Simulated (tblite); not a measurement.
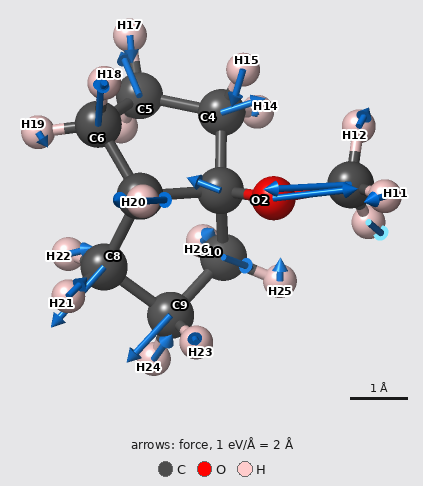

Starting geometry of C$_{9}$H$_{16}$O with the computed forces as blue arrows. The picture is a ball-and-stick view, seen at a tilt.

The calculation used tblite 0.8.0, GFN2-xTB geometry optimisation, gas phase. 

Question: Is this structure relaxed? If not, where do the atoms go?

Answer: It isn't relaxed: the largest force vector, on a C atom, is 0.84 eV/Å. The final displacements follow the starting forces only in part (cosine between the two patterns 0.34). The atom that moves furthest after the best rigid fit is an H atom (0.10 Å). Largest moves by element: H 0.10 Å, C 0.04 Å, O 0.02 Å. Near-neighbour distances that change, for instance: C–O 1.431 → 1.404 Å, C–H 1.107 → 1.090 Å, C–H 1.081 → 1.095 Å, C–O 1.409 → 1.422 Å. Among the angles between lasting bonds that change: C–C–H 111.4° → 108.2°, O–C–H 107.9° → 105.7°, H–C–H 110.7° → 108.5°. Over 34 geometry steps the energy falls by 1.84 kcal/mol.

The GFN2-xTB geometry optimisation behind this (26 atoms in its input) needed 0.82 s (wall time) on one thread of AMD EPYC, with a peak memory of 0.18 GiB. The host was shared with other jobs.
